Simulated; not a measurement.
# CH6BClFN: two geometries relaxed

Are the two ends of the reaction (ligand exchange) separate minima, and which lies lower? Each is relaxed from a guess. Meant to form: B1–N5, H11–F2; to break: B1–F2, H11–N5. The start is a guess near the saddle point, from which both ends are pulled out.

Program: an electronic-structure code. Level of theory: RHF/cc-pVDZ. These are calculated values, not measurements.

## 1. The system as given

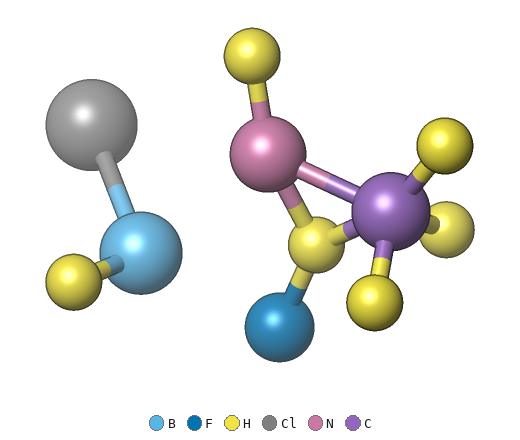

The starting structure, seen from a chosen angle (boron blue, fluorine blue, hydrogen yellow, chlorine grey, nitrogen pink, carbon purple).

As a file:

```xyz
11

B     0.0000    0.0000    0.0000
F     0.0000    0.0000    1.6700
H     1.0305    0.0000   -0.5950
Cl   -1.6108    0.0000   -0.9300
N    -0.2369   -1.7396    0.5833
H    -0.6522   -2.4652   -0.0683
C     0.1506   -2.1155    1.9506
H     0.1831   -3.2218    2.0356
H     1.1532   -1.6978    2.1796
H    -0.5913   -1.7113    2.6704
H    -0.1449   -1.0640    1.5337
```

## 2. A restrained relaxation towards end A

Springs on the bonds that form and break draw the guess towards this end; the thresholds are loose.

input.yaml reads:

```yaml
crystal:
  periodic: [false, false, false]
  atoms:
    - { symbol: B, position_ang: [0.0, 0.0, 0.0] }
    - { symbol: F, position_ang: [0.0, 0.0, 1.67] }
    - { symbol: H, position_ang: [1.0305, 0.0, -0.595] }
    - { symbol: Cl, position_ang: [-1.6108, 0.0, -0.93] }
    - { symbol: "N", position_ang: [-0.2369, -1.7396, 0.5833] }
    - { symbol: H, position_ang: [-0.6522, -2.4652, -0.0683] }
    - { symbol: C, position_ang: [0.1506, -2.1155, 1.9506] }
    - { symbol: H, position_ang: [0.1831, -3.2218, 2.0356] }
    - { symbol: H, position_ang: [1.1532, -1.6978, 2.1796] }
    - { symbol: H, position_ang: [-0.5913, -1.7113, 2.6704] }
    - { symbol: H, position_ang: [-0.1449, -1.064, 1.5337] }
basis:
  gaussian: { orbitals: cc-pVDZ }
hamiltonian:
  xc: hf
relax:
  f_tol: 0.15
  max_steps: 25
  restrain:
    - { distance: [0, 4], at: 2.75, k: 30.0 }
    - { distance: [10, 1], at: 2.12, k: 30.0 }
    - { distance: [0, 1], at: 1.32, k: 30.0 }
    - { distance: [10, 4], at: 1.06, k: 30.0 }
```

Started as:

```console
$ dft run input.yaml --threads 2 --pin off --max-ram 3072MiB --backend cpu --events-out ev --progress --plain --runs-dir out
```

The program printed (excerpt; [...] marks lines left out):

```text
Warning: RAYON_NUM_THREADS=2 ignored (pool sized by the plan → 2); use --threads N
[...]
Functional definition: HF
[...]
1122 factors; integrals over basis functions are off by at most 3.8e-4 eV
[...]
mean field -18483.75683490 eV, -679.2655349421 hartree, gradient 4.2e-5 eV, S^2 0.000000; 0 other end points of the search recorded, 0 dependent functions left out
[...]
reference -18483.75683490 eV, -679.2655349421 hartree; 25, 25 occupied and 79, 79 virtual orbitals, 1122 factors
relax step   1: F+E_penalty+E_count = -18483.75683490 eV  Δ(F+E_penalty+E_count) = +0.000e0 eV  max|allowed force component| = 7.234e0 eV/Å  E_restraint = 30.31551304 eV  max|allowed force component, restraints' pulls added| = 3.736e1 eV/Å  Δτ_max = 0.0000 Å  (39 SCF iters, accepted)
[...]
relax step   7: F+E_penalty+E_count = -18490.33772689 eV  Δ(F+E_penalty+E_count) = -7.012e-1 eV  max|allowed force component| = 2.167e0 eV/Å  E_restraint = 0.05245040 eV  max|allowed force component, restraints' pulls added| = 1.614e0 eV/Å  Δτ_max = 0.1999 Å  (32 SCF iters, accepted)
[...]
relax step   8: F+E_penalty+E_count = -18490.72468381 eV  Δ(F+E_penalty+E_count) = -3.870e-1 eV  max|allowed force component| = 2.014e0 eV/Å  E_restraint = 0.01780750 eV  max|allowed force component, restraints' pulls added| = 1.828e0 eV/Å  Δτ_max = 0.1941 Å  (32 SCF iters, accepted)
  distance B 0 - N 4 = 2.7709 Å
  distance H 10 - F 1 = 2.1461 Å
  distance B 0 - F 1 = 1.3212 Å
  distance H 10 - N 4 = 1.0519 Å
[...]
1122 factors; integrals over basis functions are off by at most 7.4e-4 eV
```

## 3. The output, continued: pulled along the bonds that form and break, towards end A

Output, continued:

```text
mean field -18490.92149176 eV, -679.5288312253 hartree, gradient 8.5e-5 eV, S^2 0.000000; 0 other end points of the search recorded, 0 dependent functions left out
the calculation of the forces begins
reference -18490.92149176 eV, -679.5288312253 hartree; 25, 25 occupied and 79, 79 virtual orbitals, 1122 factors
relax step   9: F+E_penalty+E_count = -18490.92149176 eV  Δ(F+E_penalty+E_count) = -1.968e-1 eV  max|allowed force component| = 1.491e0 eV/Å  E_restraint = 0.01948969 eV  max|allowed force component, restraints' pulls added| = 8.320e-1 eV/Å  Δτ_max = 0.1996 Å  (32 SCF iters, accepted)
  distance B 0 - N 4 = 2.7634 Å
  distance H 10 - F 1 = 2.1439 Å
  distance B 0 - F 1 = 1.3213 Å
  distance H 10 - N 4 = 1.0367 Å
these checks for a lower state are left out or cut short: starts, cluster_reference, orbital_swaps, neighbouring_geometries, increment
1122 factors; integrals over basis functions are off by at most 7.1e-4 eV
mean field -18491.00089094 eV, -679.5317490913 hartree, gradient 8.3e-5 eV, S^2 0.000000; 0 other end points of the search recorded, 0 dependent functions left out
the calculation of the forces begins
reference -18491.00089094 eV, -679.5317490913 hartree; 25, 25 occupied and 79, 79 virtual orbitals, 1122 factors
relax step  10: F+E_penalty+E_count = -18491.00089094 eV  Δ(F+E_penalty+E_count) = -7.940e-2 eV  max|allowed force component| = 1.178e0 eV/Å  E_restraint = 0.02570581 eV  max|allowed force component, restraints' pulls added| = 5.799e-1 eV/Å  Δτ_max = 0.1921 Å  (32 SCF iters, accepted)
  distance B 0 - N 4 = 2.7585 Å
  distance H 10 - F 1 = 2.1463 Å
  distance B 0 - F 1 = 1.3246 Å
  distance H 10 - N 4 = 1.0295 Å
these checks for a lower state are left out or cut short: starts, cluster_reference, orbital_swaps, neighbouring_geometries, increment
1122 factors; integrals over basis functions are off by at most 6.5e-4 eV
mean field -18491.06134972 eV, -679.5339709105 hartree, gradient 9.0e-5 eV, S^2 0.000000; 0 other end points of the search recorded, 0 dependent functions left out
the calculation of the forces begins
reference -18491.06134972 eV, -679.5339709105 hartree; 25, 25 occupied and 79, 79 virtual orbitals, 1122 factors
relax step  11: F+E_penalty+E_count = -18491.06134972 eV  Δ(F+E_penalty+E_count) = -6.046e-2 eV  max|allowed force component| = 1.081e0 eV/Å  E_restraint = 0.01977576 eV  max|allowed force component, restraints' pulls added| = 4.049e-1 eV/Å  Δτ_max = 0.2000 Å  (32 SCF iters, accepted)
  distance B 0 - N 4 = 2.7524 Å
  distance H 10 - F 1 = 2.1407 Å
  distance B 0 - F 1 = 1.3239 Å
  distance H 10 - N 4 = 1.0305 Å
these checks for a lower state are left out or cut short: starts, cluster_reference, orbital_swaps, neighbouring_geometries, increment
1122 factors; integrals over basis functions are off by at most 6.5e-4 eV
mean field -18491.11203631 eV, -679.5358336085 hartree, gradient 6.9e-5 eV, S^2 0.000000; 0 other end points of the search recorded, 0 dependent functions left out
the calculation of the forces begins
reference -18491.11203631 eV, -679.5358336085 hartree; 25, 25 occupied and 79, 79 virtual orbitals, 1122 factors
relax step  12: F+E_penalty+E_count = -18491.11203631 eV  Δ(F+E_penalty+E_count) = -5.069e-2 eV  max|allowed force component| = 1.120e0 eV/Å  E_restraint = 0.01825971 eV  max|allowed force component, restraints' pulls added| = 2.657e-1 eV/Å  Δτ_max = 0.1988 Å  (31 SCF iters, accepted)
  distance B 0 - N 4 = 2.7468 Å
  distance H 10 - F 1 = 2.1376 Å
  distance B 0 - F 1 = 1.3240 Å
  distance H 10 - N 4 = 1.0303 Å
these checks for a lower state are left out or cut short: starts, cluster_reference, orbital_swaps, neighbouring_geometries, increment
1122 factors; integrals over basis functions are off by at most 7.0e-4 eV
mean field evaluation 96: about -18491.1392 eV, gradient 9.8e-1 eV
mean field -18491.14160140 eV, -679.5369201055 hartree, gradient 2.6e-5 eV, S^2 0.000000; 0 other end points of the search recorded, 0 dependent functions left out
the calculation of the forces begins
reference -18491.14160140 eV, -679.5369201055 hartree; 25, 25 occupied and 79, 79 virtual orbitals, 1122 factors
relax step  13: F+E_penalty+E_count = -18491.14160140 eV  Δ(F+E_penalty+E_count) = -2.957e-2 eV  max|allowed force component| = 1.096e0 eV/Å  E_restraint = 0.01862086 eV  max|allowed force component, restraints' pulls added| = 1.777e-1 eV/Å  Δτ_max = 0.2000 Å  (34 SCF iters, accepted)
  distance B 0 - N 4 = 2.7440 Å
  distance H 10 - F 1 = 2.1317 Å
  distance B 0 - F 1 = 1.3251 Å
  distance H 10 - N 4 = 1.0277 Å
these checks for a lower state are left out or cut short: starts, cluster_reference, orbital_swaps, neighbouring_geometries, increment
1122 factors; integrals over basis functions are off by at most 7.2e-4 eV
mean field -18491.15140448 eV, -679.5372803619 hartree, gradient 8.7e-5 eV, S^2 0.000000; 0 other end points of the search recorded, 0 dependent functions left out
the calculation of the forces begins
reference -18491.15140448 eV, -679.5372803619 hartree; 25, 25 occupied and 79, 79 virtual orbitals, 1122 factors
relax step  14: F+E_penalty+E_count = -18491.15140448 eV  Δ(F+E_penalty+E_count) = -9.803e-3 eV  max|allowed force component| = 1.126e0 eV/Å  E_restraint = 0.01900383 eV  max|allowed force component, restraints' pulls added| = 1.132e-1 eV/Å  Δτ_max = 0.1236 Å  (32 SCF iters, accepted)
  distance B 0 - N 4 = 2.7421 Å
  distance H 10 - F 1 = 2.1326 Å
  distance B 0 - F 1 = 1.3236 Å
  distance H 10 - N 4 = 1.0279 Å
1122 factors; integrals over basis functions are off by at most 7.2e-4 eV
mean field evaluation 128: about -18491.1514 eV, gradient 3.8e-3 eV
mean field -18491.15140448 eV, -679.5372803619 hartree, gradient 2.6e-5 eV, S^2 0.000000; 1 other end points of the search recorded, 0 dependent functions left out
the calculation of the forces begins
reference -18491.15140448 eV, -679.5372803619 hartree; 25, 25 occupied and 79, 79 virtual orbitals, 1122 factors
Total energy: -18491.15140448 eV, -679.5372803619 hartree
Atom 0 at     0.105397     0.440217    -0.298902 Å, force     0.046503    -0.277587     0.034825 eV/Å
Atom 1 at    -0.356348     0.924989     0.842863 Å, force     0.063169     0.404501    -0.014968 eV/Å
Atom 2 at     1.260187     0.207801    -0.443601 Å, force    -0.043768     0.037382     0.006235 eV/Å
Atom 3 at    -1.025422     0.332329    -1.650587 Å, force    -0.009754     0.004080    -0.055062 eV/Å
Atom 4 at    -0.509640    -1.815949     1.133079 Å, force    -0.262416     0.956695     0.320533 eV/Å
Atom 5 at    -1.262580    -2.392127     0.796095 Å, force     0.007524     0.014588     0.056934 eV/Å
Atom 6 at     0.321456    -2.538786     2.084987 Å, force    -0.113208     0.001168    -0.056947 eV/Å
Atom 7 at     0.807956    -3.377085     1.582430 Å, force    -0.004042     0.016884     0.021245 eV/Å
Atom 8 at     1.103339    -1.874311     2.456199 Å, force     0.001488    -0.022900    -0.002930 eV/Å
Atom 9 at    -0.231421    -2.930409     2.947813 Å, force     0.055686    -0.008625    -0.006691 eV/Å
Atom 10 at    -0.931624    -0.991870     1.579525 Å, force     0.258818    -1.126186    -0.303174 eV/Å
Dipole moment:     0.052039    -0.274354     0.292001 e Å
```

It took 34 s on 2 threads of Arm Neoverse V1, shared host; peak memory 0.21 GiB.

The steps of the relaxation:

| step | energy from step 1 (eV) | largest force component (eV/Å) |
| --- | --- | --- |
| 1 | 0.0000 | 7.2340 |
| 2 | -0.6488 | 4.6837 |
| 3 | -1.2148 | 5.5959 |
| 4 | -2.4632 | 5.3852 |
| 5 | -4.4063 | 5.0019 |
| 6 | -5.8797 | 2.7814 |
| 7 | -6.5809 | 2.1670 |
| 8 | -6.9678 | 2.0138 |
| 9 | -7.1647 | 1.4905 |
| 10 | -7.2441 | 1.1780 |
| 11 | -7.3045 | 1.0810 |
| 12 | -7.3552 | 1.1201 |
| 13 | -7.3848 | 1.0962 |
| 14 | -7.3946 | 1.1262 |

Step 1 is the start. Energies and forces in the table leave out the springs, which the log lists apart; the run stops on the force with the springs' pull added.

After: Bond lengths: B1–F2 1.324 Å, B1–H3 1.187 Å, B1–Cl4 1.766 Å, N5–H6 1.006 Å, N5–C7 1.456 Å, C7–H8 1.092 Å, C7–H9 1.091 Å, C7–H10 1.097 Å, N5–H11 1.028 Å. Angles: F2–B1–H3 121.1°, F2–B1–Cl4 117.3°, H3–B1–Cl4 121.2°, H6–N5–C7 111.2°, H6–N5–H11 107.3°, C7–N5–H11 110.4°, N5–C7–H8 109.6°, N5–C7–H9 109.2°, N5–C7–H10 113.8°, H8–C7–H9 107.8°, H8–C7–H10 108.2°, H9–C7–H10 108.1°.

Pairs that crossed the distance rule for bonds on the way: moved apart B1–N5, C7–H11.

## 4. End point A

It starts where the restrained run ended.

input.yaml reads:

```yaml
crystal:
  periodic: [false, false, false]
  atoms:
    - { symbol: B, position_ang: [0.105397, 0.440217, -0.298902] }
    - { symbol: F, position_ang: [-0.356348, 0.924989, 0.842863] }
    - { symbol: H, position_ang: [1.260187, 0.207801, -0.443601] }
    - { symbol: Cl, position_ang: [-1.025422, 0.332329, -1.650587] }
    - { symbol: "N", position_ang: [-0.50964, -1.815949, 1.133079] }
    - { symbol: H, position_ang: [-1.26258, -2.392127, 0.796095] }
    - { symbol: C, position_ang: [0.321456, -2.538786, 2.084987] }
    - { symbol: H, position_ang: [0.807956, -3.377085, 1.58243] }
    - { symbol: H, position_ang: [1.103339, -1.874311, 2.456199] }
    - { symbol: H, position_ang: [-0.231421, -2.930409, 2.947813] }
    - { symbol: H, position_ang: [-0.931624, -0.99187, 1.579525] }
basis:
  gaussian: { orbitals: cc-pVDZ }
hamiltonian:
  xc: hf
relax:
  f_tol: 0.03
  max_steps: 50
```

Started as:

```console
$ dft run input.yaml --threads 2 --pin off --max-ram 3072MiB --backend cpu --events-out ev --progress --plain --runs-dir out
```

The program printed (excerpt; [...] marks lines left out):

```text
Warning: RAYON_NUM_THREADS=2 ignored (pool sized by the plan → 2); use --threads N
[...]
[... 1 set-up line as earlier in the session ...]
[...]
1114 factors; integrals over basis functions are off by at most 4.5e-4 eV
[...]
mean field -18491.15140843 eV, -679.5372805072 hartree, gradient 4.9e-5 eV, S^2 0.000000; 0 other end points of the search recorded, 0 dependent functions left out
[...]
reference -18491.15140843 eV, -679.5372805072 hartree; 25, 25 occupied and 79, 79 virtual orbitals, 1114 factors
[...]
relax step  11: F+E_penalty+E_count = -18491.96636886 eV  Δ(F+E_penalty+E_count) = -7.184e-2 eV  max|allowed force component| = 7.284e-2 eV/Å  Δτ_max = 0.0969 Å  (34 SCF iters, accepted)
[...]
relax step  12: F+E_penalty+E_count = -18491.97324294 eV  Δ(F+E_penalty+E_count) = -6.874e-3 eV  max|allowed force component| = 1.063e-1 eV/Å  Δτ_max = 0.0540 Å  (34 SCF iters, accepted)
[...]
1114 factors; integrals over basis functions are off by at most 3.0e-4 eV
```

## 5. The log goes on: end point A relaxed

The log, continued:

```text
mean field -18491.98999606 eV, -679.5680980341 hartree, gradient 2.7e-5 eV, S^2 0.000000; 0 other end points of the search recorded, 0 dependent functions left out
the calculation of the forces begins
reference -18491.98999606 eV, -679.5680980341 hartree; 25, 25 occupied and 79, 79 virtual orbitals, 1114 factors
relax step  13: F+E_penalty+E_count = -18491.98999606 eV  Δ(F+E_penalty+E_count) = -1.675e-2 eV  max|allowed force component| = 2.329e-1 eV/Å  Δτ_max = 0.1463 Å  (33 SCF iters, accepted)
these checks for a lower state are left out or cut short: starts, cluster_reference, orbital_swaps, neighbouring_geometries, increment
1114 factors; integrals over basis functions are off by at most 3.0e-4 eV
mean field -18492.00499794 eV, -679.5686493430 hartree, gradient 2.6e-5 eV, S^2 0.000000; 0 other end points of the search recorded, 0 dependent functions left out
the calculation of the forces begins
reference -18492.00499794 eV, -679.5686493430 hartree; 25, 25 occupied and 79, 79 virtual orbitals, 1114 factors
relax step  14: F+E_penalty+E_count = -18492.00499794 eV  Δ(F+E_penalty+E_count) = -1.500e-2 eV  max|allowed force component| = 3.876e-1 eV/Å  Δτ_max = 0.1972 Å  (33 SCF iters, accepted)
these checks for a lower state are left out or cut short: starts, cluster_reference, orbital_swaps, neighbouring_geometries, increment
1114 factors; integrals over basis functions are off by at most 2.7e-4 eV
mean field -18492.03690215 eV, -679.5698218013 hartree, gradient 2.6e-5 eV, S^2 0.000000; 0 other end points of the search recorded, 0 dependent functions left out
the calculation of the forces begins
reference -18492.03690215 eV, -679.5698218013 hartree; 25, 25 occupied and 79, 79 virtual orbitals, 1114 factors
relax step  15: F+E_penalty+E_count = -18492.03690215 eV  Δ(F+E_penalty+E_count) = -3.190e-2 eV  max|allowed force component| = 1.819e-1 eV/Å  Δτ_max = 0.2000 Å  (32 SCF iters, accepted)
these checks for a lower state are left out or cut short: starts, cluster_reference, orbital_swaps, neighbouring_geometries, increment
1114 factors; integrals over basis functions are off by at most 2.7e-4 eV
mean field evaluation 128: about -18492.0152 eV, gradient 1.3e-3 eV
mean field -18492.01518420 eV, -679.5690236811 hartree, gradient 2.7e-5 eV, S^2 0.000000; 0 other end points of the search recorded, 0 dependent functions left out
the calculation of the forces begins
reference -18492.01518420 eV, -679.5690236811 hartree; 25, 25 occupied and 79, 79 virtual orbitals, 1114 factors
relax step  16: F+E_penalty+E_count = -18492.01518420 eV  Δ(F+E_penalty+E_count) = +2.172e-2 eV  max|allowed force component| = 6.939e-1 eV/Å  Δτ_max = 0.0784 Å  (34 SCF iters, rejected (line search))
these checks for a lower state are left out or cut short: starts, cluster_reference, orbital_swaps, neighbouring_geometries, increment
1114 factors; integrals over basis functions are off by at most 2.7e-4 eV
mean field -18492.04357759 eV, -679.5700671193 hartree, gradient 5.5e-6 eV, S^2 0.000000; 0 other end points of the search recorded, 0 dependent functions left out
the calculation of the forces begins
reference -18492.04357759 eV, -679.5700671193 hartree; 25, 25 occupied and 79, 79 virtual orbitals, 1114 factors
relax step  17: F+E_penalty+E_count = -18492.04357759 eV  Δ(F+E_penalty+E_count) = -6.675e-3 eV  max|allowed force component| = 5.081e-2 eV/Å  Δτ_max = 0.0376 Å  (36 SCF iters, accepted)
these checks for a lower state are left out or cut short: starts, cluster_reference, orbital_swaps, neighbouring_geometries, increment
1114 factors; integrals over basis functions are off by at most 2.7e-4 eV
mean field -18492.04542395 eV, -679.5701349716 hartree, gradient 2.7e-5 eV, S^2 0.000000; 0 other end points of the search recorded, 0 dependent functions left out
the calculation of the forces begins
reference -18492.04542395 eV, -679.5701349716 hartree; 25, 25 occupied and 79, 79 virtual orbitals, 1114 factors
relax step  18: F+E_penalty+E_count = -18492.04542395 eV  Δ(F+E_penalty+E_count) = -1.846e-3 eV  max|allowed force component| = 5.765e-2 eV/Å  Δτ_max = 0.0684 Å  (34 SCF iters, accepted)
these checks for a lower state are left out or cut short: starts, cluster_reference, orbital_swaps, neighbouring_geometries, increment
1114 factors; integrals over basis functions are off by at most 2.6e-4 eV
mean field evaluation 160: about -18492.0463 eV, gradient 5.5e-6 eV
mean field -18492.04627298 eV, -679.5701661728 hartree, gradient 5.5e-6 eV, S^2 0.000000; 0 other end points of the search recorded, 0 dependent functions left out
the calculation of the forces begins
reference -18492.04627298 eV, -679.5701661728 hartree; 25, 25 occupied and 79, 79 virtual orbitals, 1114 factors
relax step  19: F+E_penalty+E_count = -18492.04627298 eV  Δ(F+E_penalty+E_count) = -8.490e-4 eV  max|allowed force component| = 2.195e-2 eV/Å  Δτ_max = 0.0179 Å  (36 SCF iters, accepted)
1114 factors; integrals over basis functions are off by at most 2.6e-4 eV
mean field -18492.04627298 eV, -679.5701661728 hartree, gradient 5.5e-6 eV, S^2 0.000000; 1 other end points of the search recorded, 0 dependent functions left out
the calculation of the forces begins
reference -18492.04627298 eV, -679.5701661728 hartree; 25, 25 occupied and 79, 79 virtual orbitals, 1114 factors
Total energy: -18492.04627298 eV, -679.5701661728 hartree
Atom 0 at     0.073752    -0.305143     0.118114 Å, force     0.006301     0.021948    -0.010313 eV/Å
Atom 1 at     0.393725     0.652758     1.059213 Å, force    -0.003640    -0.019265    -0.015890 eV/Å
Atom 2 at     1.001515    -0.756432    -0.504335 Å, force    -0.014227     0.003509     0.012046 eV/Å
Atom 3 at    -1.332565     0.243175    -0.999953 Å, force     0.006059     0.000173     0.000639 eV/Å
Atom 4 at    -0.582075    -1.524449     0.990454 Å, force     0.009284     0.001802    -0.000562 eV/Å
Atom 5 at    -0.936453    -2.215631     0.347219 Å, force     0.002175     0.005343     0.014650 eV/Å
Atom 6 at     0.339368    -2.134764     1.964769 Å, force    -0.011658    -0.016323     0.015915 eV/Å
Atom 7 at     1.165767    -2.592012     1.425675 Å, force    -0.010383     0.017702     0.004856 eV/Å
Atom 8 at     0.724232    -1.350856     2.610792 Å, force    -0.009245    -0.010365    -0.013766 eV/Å
Atom 9 at    -0.174738    -2.889295     2.558696 Å, force     0.011565    -0.000859    -0.005459 eV/Å
Atom 10 at    -1.391227    -1.142553     1.459258 Å, force     0.013770    -0.003665    -0.002117 eV/Å
Dipole moment:    -0.078868    -1.210536     0.802462 e Å
```

Run time: 44 s. Hardware: 2 threads of Arm Neoverse V1, shared host; peak memory 0.21 GiB.

Relaxation path:

| step | energy from step 1 (eV) | largest force component (eV/Å) |
| --- | --- | --- |
| 1 | 0.0000 | 1.1262 |
| 2x | 0.0644 | 1.8634 |
| 3 | -0.0399 | 0.7332 |
| 4 | -0.0759 | 0.3968 |
| 5 | -0.1244 | 0.5659 |
| 6 | -0.2080 | 0.7437 |
| 7 | -0.3701 | 0.7835 |
| 8 | -0.6281 | 1.2955 |
| 9 | -0.7431 | 1.0415 |
| 10x | -0.7324 | 0.8482 |
| 11 | -0.8150 | 0.0728 |
| 12 | -0.8218 | 0.1063 |
| 13 | -0.8386 | 0.2329 |
| 14 | -0.8536 | 0.3876 |
| 15 | -0.8855 | 0.1819 |
| 16x | -0.8638 | 0.6939 |
| 17 | -0.8922 | 0.0508 |
| 18 | -0.8940 | 0.0576 |
| 19 | -0.8949 | 0.0219 |

Step 1 is the start. 3 steps were tried and not accepted (marked x).

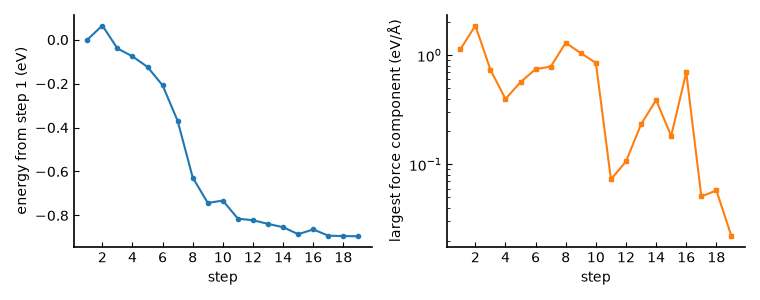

How energy and force went from step to step.

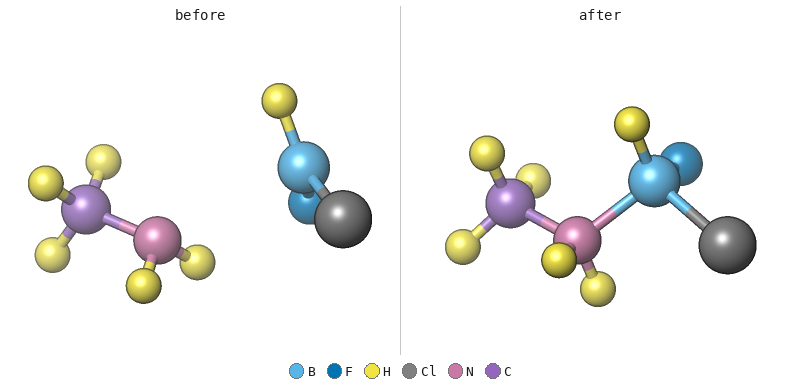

The structure before (left) and after (right), drawn at the same scale.

After: Bond lengths: B1–F2 1.380 Å, B1–H3 1.205 Å, B1–Cl4 1.878 Å, B1–N5 1.636 Å, N5–H6 1.008 Å, N5–C7 1.473 Å, C7–H8 1.087 Å, C7–H9 1.086 Å, C7–H10 1.089 Å, N5–H11 1.010 Å. Angles (14 of 18 angles, heavy atoms first): F2–B1–Cl4 112.1°, F2–B1–N5 104.3°, Cl4–B1–N5 103.6°, B1–N5–C7 114.2°, F2–B1–H3 115.7°, H3–B1–Cl4 112.2°, H3–B1–N5 107.8°, B1–N5–H6 108.1°, B1–N5–H11 106.7°, H6–N5–C7 111.0°, C7–N5–H11 110.5°, N5–C7–H8 108.8°, N5–C7–H9 108.4°, N5–C7–H10 110.6°.

Pairs that crossed the distance rule for bonds on the way: came closer B1–N5.

(Continued in part 2 of 3.)
